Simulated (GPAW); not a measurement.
## Property calculation, with input and output: SnH₂OF

- system: SnH₂OF, multiplicity 2
- method: PBE/real-space grid, UKS, scalar-relativistic datasets (GPAW 26.7.0)

The geometry comes from this level: PBE0-D4/def2-TZVP.

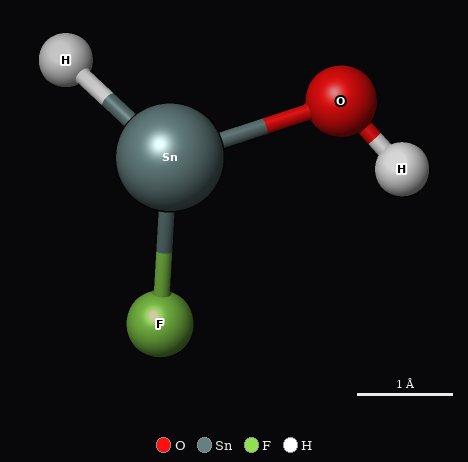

*The input geometry (ball-and-stick view, seen on its broad side). Sticks mark near contacts.*

Input file (run.py):
```python
import numpy as np
from ase import Atoms
from ase.units import Bohr, Debye
from gpaw import GPAW

# Set up the molecule
positions_bohr = np.array(
              [[ -1.292762,  -2.231011,   0.039306],
               [  0.558225,   0.762693,   1.202055],
               [ -0.095431,   3.179275,  -1.460947],
               [ -2.825519,  -1.831145,  -0.852078],
               [  3.749595,  -0.019086,   0.993051]])
atoms = Atoms('OSnFHH', positions=positions_bohr * Bohr)
atoms.center(vacuum=4.5)
atoms.set_initial_magnetic_moments([0.333333, 0.333333, 0.333333, 0.0, 0.0])

# Calculator
calc = GPAW(mode='fd',
            occupations={'name': 'fermi-dirac', 'width': 0.0, 'fixmagmom': True},
            h=0.18,
            maxiter=150,
            xc='PBE',
            symmetry='off',
            txt='-')
atoms.calc = calc

energy = atoms.get_potential_energy()
print(f'Energy = {energy:.5f} eV')
forces = atoms.get_forces()
print('Forces (eV/Ang)')
for symbol, f in zip(atoms.symbols, forces):
    print(f'{symbol:2} {f[0]:9.4f} {f[1]:9.4f} {f[2]:9.4f}')
dipole = atoms.get_dipole_moment() / Debye
print(f'Dipole: {np.linalg.norm(dipole):.3f} D')
print('Moments:', atoms.get_magnetic_moments().round(3))
```

Run on 1 thread of AMD EPYC (Zen 3), 189 GiB of memory available, shared host.

Run as:
```bash
python run.py
```

The program's output:
```
__  _  _
 | _ |_)|_||  |
 |__||  | ||/\| - 26.7.0

units:  Angstrom and eV
cores:  1
OpenMP: False

Versions:
  Python: 3.12.14
  ASE:    3.29.0
  Numpy:  2.5.5
  Scipy:  1.18.1
  Libxc:  7.0.0

Input parameters:
  mode=FD(),
  h=0.18,
  maxiter=150,
  occupations=Occupations(name='fermi-dirac', width=0.0, fixmagmom=True),
  symmetry=Symmetry(point_group=False, time_reversal=False),
  xc=XC(name='PBE')

Diagonalizing LCAO Hamiltonian
Converting LCAO to fd mode
        .------------------------------.
       /|                              |
      / |                              |
     /  |                              |
    /   |                              |
   /    |                              |
  /     |                              |
 *      |                              |
 |      |                              |
 |      |           Sn  H              |
 |      |           F                  |
 |      |      H O                     |
 |      |                              |
 |      .------------------------------.
 |     /                              /
 |    /                              /
 |   /                              /
 |  /                              /
 | /                              /
 |/                              /
 *------------------------------*

Atoms  # Å, Bohr magnetons
|   | symbol |        x |        y |        z |    initial magnetic moments |
|---|--------|----------|----------|----------|-----------------------------|
| 0 |      O | 5.311100 | 4.500000 | 5.293900 | ( 0.0000,  0.0000,  0.3333) |
| 1 |     Sn | 6.290600 | 6.084200 | 5.909200 | ( 0.0000,  0.0000,  0.3333) |
| 2 |      F | 5.944700 | 7.363000 | 4.500000 | ( 0.0000,  0.0000,  0.3333) |
| 3 |      H | 4.500000 | 4.711600 | 4.822200 | ( 0.0000,  0.0000,  0.0000) |
| 4 |      H | 7.979400 | 5.670500 | 5.798600 | ( 0.0000,  0.0000,  0.0000) |

Unit cell  # Å
| periodic |         x |         y |         z |   lengths |    angles |
|----------|-----------|-----------|-----------|-----------|-----------|
|       no | 12.479400 |  0.000000 |  0.000000 | 12.479400 | 90.000000 |
|       no |  0.000000 | 11.863000 |  0.000000 | 11.863000 | 90.000000 |
|       no |  0.000000 |  0.000000 | 10.409200 | 10.409200 | 90.000000 |

Number of symmetries: 1
Symmetry operations  # r_c * U_cc + t_c -> r_c
|   | kind |            matrix            |
|---|------|------------------------------|
| 0 |  E   |  1, 0, 0,  0, 1, 0,  0, 0, 1 |

BZ-sampling:
  Number of BZ points: 1
  Number of IBZ points: 1

  Monkhorst-Pack size: [1, 1, 1]
  Monkhorst-Pack shift: [0, 0, 0]

K-points  # in reciprocal-cell coordinates
|   |                                coordinates |     weight |
|---|--------------------------------------------|------------|
| 0 | (  0.00000000,   0.00000000,   0.00000000) | 1.00000000 |

Uniform wave function grid shape: (np.int64(67), np.int64(63), np.int64(55))
Spin-components: 2 (collinear spins)
Bands:           19
Projectors:      22
Spin-degeneracy: 1
Datatype:        float64

  Storage: CPU
  Wave functions: 70_575_120 bytes (70_575_120 per core)

Parallelization:
  kpt:    1
  domain: 1
  band:   1

Density:
  Valence electrons: 29.0
  Components: 2
  Grid points: [68 64 56]
  Charge: 0.0  # |e|

Potential:
  Grid points: [68 64 56]

species:
  O:
    name:    Oxygen
    Z:       8.0
    valence: 6
    core:    2
    charge:  0.0  # [|e|]
    file:    O.PBE.gz
    compensation charges:
      type: gauss
      rc: 0.21  # [Å]
      lmax: 2
    cutoffs:
      filter: 1.17  # [Å]
      core: 0.83  # [Å]
    projectors
    | kind |    occ | energy [eV] | rcut [Å] |
    |------|--------|-------------|----------|
    |   2s |  2.000 |     -23.961 |    0.688 |
    |   2p |  4.000 |      -9.029 |    0.598 |
    |    s |        |       3.251 |    0.688 |
    |    p |        |      18.182 |    0.598 |
    |    d |        |       0.000 |    0.619 |

    Using partial waves for O as LCAO basis

  Sn:
    name:    Tin
    Z:       50.0
    valence: 14
    core:    36
    charge:  0.0  # [|e|]
    file:    Sn.PBE.gz
    compensation charges:
      type: gauss
      rc: 0.38  # [Å]
      lmax: 2
    cutoffs:
      filter: 2.23  # [Å]
      core: 2.35  # [Å]
    projectors
    | kind |    occ | energy [eV] | rcut [Å] |
    |------|--------|-------------|----------|
    |   5s |  2.000 |     -10.538 |    1.201 |
    |   5p |  2.000 |      -3.696 |    1.270 |
    |   4d | 10.000 |     -25.845 |    1.185 |
    |    s |        |      16.674 |    1.201 |
    |    p |        |      23.515 |    1.270 |
    |    d |        |       1.367 |    1.185 |

    Using partial waves for Sn as LCAO basis

  F:
    name:    Fluorine
    Z:       9.0
    valence: 7
    core:    2
    charge:  0.0  # [|e|]
    file:    F.PBE.gz
    compensation charges:
      type: gauss
      rc: 0.20  # [Å]
      lmax: 2
    cutoffs:
      filter: 1.14  # [Å]
      core: 0.74  # [Å]
    projectors
    | kind |    occ | energy [eV] | rcut [Å] |
    |------|--------|-------------|----------|
    |   2s |  2.000 |     -29.898 |    0.635 |
    |   2p |  5.000 |     -11.110 |    0.635 |
    |    s |        |      -2.687 |    0.635 |
    |    p |        |      16.102 |    0.635 |
    |    d |        |       0.000 |    0.635 |

    Using partial waves for F as LCAO basis

  H:
    name:    Hydrogen
    Z:       1.0
    valence: 1
    core:    0
    charge:  0.0  # [|e|]
    file:    H.PBE.gz
    compensation charges:
      type: gauss
      rc: 0.15  # [Å]
      lmax: 2
    cutoffs:
      filter: 0.85  # [Å]
      core: 0.53  # [Å]
    projectors
    | kind |    occ | energy [eV] | rcut [Å] |
    |------|--------|-------------|----------|
    |   1s |  1.000 |      -6.494 |    0.476 |
    |    s |        |      20.717 |    0.476 |
    |    p |        |       0.000 |    0.476 |

    Using partial waves for H as LCAO basis

Reference energy: -172790.606718  # eV

eigensolver:
  PPCG
  Converge bands: occupied
  niter=2

density mixing:
  MSR1-Mixer
  Pratt-step length: 0.05
  Maximum mixing coefficient: 0.75
  Old densities: 10
  SVD Regularization: 0.005
  Good broyden scale: 1.0
  Trust region scale: 1.0
  Backstep threshold: 4.0
  History deletion threshold: 6.0
  Fourier metric: weight=20.0, sigma=0.015

occupation numbers:
  Fixed magnetic moment: 1.000
  # Zero width

FastPoissonSolver using
    Stencil: 6*3+1=19 point O(h^6) finite-difference Laplacian
    FFT axes: []
    FST axes: [np.int64(2), np.int64(1), np.int64(0)]

xc functional:
  name: PBE with 2 nearest neighbor stencil
interpolation: tri-quintic # 5. degree polynomial

Initialization done in: 10.810 s

convergence criteria:
- Maximum [total energy] change in last 3 cyles: 0.0005 eV / valence electron
- Maximum integral of absolute [dens]ity change: 0.0001 electrons / valence electron
- Maximum integral of absolute [eigenst]ate change: 4e-08 eV^2 / valence electron
maximum number of iterations: 150

SCF iterations
|iter     |     time |      energy | eigst |  dens |  magmom |
|---------|----------|-------------|-------|-------|---------|
|iter:   1| 00:00:19 |  -24.754562 | +0.73 |       |  +0.9945|
|iter:   2| 00:00:30 |  -23.937758 | -0.32 | -0.76 |  +0.9948|
|iter:   3| 00:00:40 |  -21.767406 | +0.18 | -0.81 |  +0.9974|
|iter:   4| 00:00:50 |  -21.770399 | -0.58 | -1.25 |  +0.9985|
|iter:   5| 00:01:01 |  -21.783095 | -1.38 | -1.48 |  +0.9995|
|iter:   6| 00:01:11 |  -21.782570c| -1.81 | -1.94 |  +0.9999|
|iter:   7| 00:01:23 |  -21.783676c| -2.79 | -2.33 |  +1.0000|
|iter:   8| 00:01:34 |  -21.784029c| -3.29 | -2.68 |  +1.0000|
|iter:   9| 00:01:44 |  -21.784057c| -4.11 | -3.30 |  +1.0000|
|iter:  10| 00:01:56 |  -21.784065c| -4.72 | -3.70 |  +1.0000|
|iter:  11| 00:02:08 |  -21.784067c| -5.32 | -4.11c|  +1.0000|
|iter:  12| 00:02:19 |  -21.784067c| -5.99 | -4.63c|  +1.0000|
|iter:  13| 00:02:31 |  -21.784067c| -6.54 | -5.09c|  +1.0000|
|iter:  14| 00:02:42 |  -21.784067c| -7.07 | -5.36c|  +1.0000|
|iter:  15| 00:02:52 |  -21.784067c| -7.60c| -5.85c|  +1.0000|

Converged in 15 steps
SCF loop duration: 161.360 s (10.757 s/step)
Energy contributions relative to reference atoms: (reference = -172790.606718)

Energy contributions:
  Kinetic:          33.492478
  Coulomb:         -34.540752
  Zero:              0.610603
  External:          0.000000
  Xc:              -21.346396
  Entropy:           0.000000
  Spinorbit:         0.000000
  ----------------------------
  Free energy:     -21.784067
  Extrapolated:    -21.784067

dipole moment: (0.009063, -0.050548, 0.371693)  # |e|*Ang

Total magnetic moment: (0.000000, 0.000000, 0.999999)

Local magnetic moments
|        x |        y |         z |
|----------|----------|-----------|
| 0.000000 | 0.000000 |  0.086793 |  # O    0
| 0.000000 | 0.000000 |  0.219842 |  # Sn   1
| 0.000000 | 0.000000 |  0.051646 |  # F    2
| 0.000000 | 0.000000 | -0.000924 |  # H    3
| 0.000000 | 0.000000 |  0.069544 |  # H    4

Fermi levels: -5.802, -4.742
Eigenvalues  # (at kpt = [0.000, 0.000, 0.000])
| band index |      eig [eV] | occ [0-1] |      eig [eV] | occ [0-1] |
|------------|---------------|-----------|---------------|-----------|
|          0 |       -28.552 |     1.000 |       -28.453 |     1.000 |
|        ... |               |           |               |           |
|          6 |       -24.117 |     1.000 |       -23.939 |     1.000 |
|          7 |       -13.317 |     1.000 |       -13.086 |     1.000 |
|          8 |       -11.229 |     1.000 |       -11.051 |     1.000 |
|          9 |        -9.630 |     1.000 |        -9.313 |     1.000 |
|         10 |        -9.138 |     1.000 |        -9.001 |     1.000 |
|         11 |        -9.056 |     1.000 |        -8.864 |     1.000 |
|         12 |        -8.422 |     1.000 |        -8.127 |     1.000 |
|         13 |        -7.777 |     1.000 |        -7.617 |     1.000 |
|         14 |        -5.802 |     1.000 |        -4.742 |     0.000 |
|         15 |        -1.427 |     0.000 |        -1.117 |     0.000 |
|         16 |        -1.289 |     0.000 |        -1.048 |     0.000 |
|         17 |        -0.391 |     0.000 |        -0.019 |     0.000 |
|         18 |         0.291 |     0.000 |         0.626 |     0.000 |

Gap: 1.816 eV
Transition (v -> c):
  (s=1, k=0, n=13, [0.00, 0.00, 0.00]) -> (s=0, k=0, n=14, [0.00, 0.00, 0.00])
No difference between direct/indirect transitions
vacuum-level: 0.000  # V
Energy = -21.78407 eV

Forces  # eV/Ang
|        x |        y |        z |
|----------|----------|----------|
|  0.29389 | -0.63529 |  0.09883 |  # O    0
|  0.10391 |  0.19228 |  0.61978 |  # Sn   1
|  0.09255 |  0.21035 | -0.28833 |  # F    2
| -0.49283 |  0.12501 | -0.26886 |  # H    3
|  0.24399 | -0.08524 | -0.03657 |  # H    4

Force computation time: 0.436  # s
Forces (eV/Ang)
O     0.2939   -0.6353    0.0988
Sn    0.1039    0.1923    0.6198
F     0.0925    0.2103   -0.2883
H    -0.4928    0.1250   -0.2689
H     0.2440   -0.0852   -0.0366
Dipole: 1.802 D
Moments: [ 0.087  0.22   0.052 -0.001  0.07 ]
```

Summary:

| quantity | value |
| --- | --- |
| outcome | converged |
| energy relative to the program's reference atoms | −21.7841 eV |
| largest force | 0.707 eV/Å |
| dipole moment | 1.80 D |
| wall time | 2.9 min |
| peak memory | 0.89 GiB |
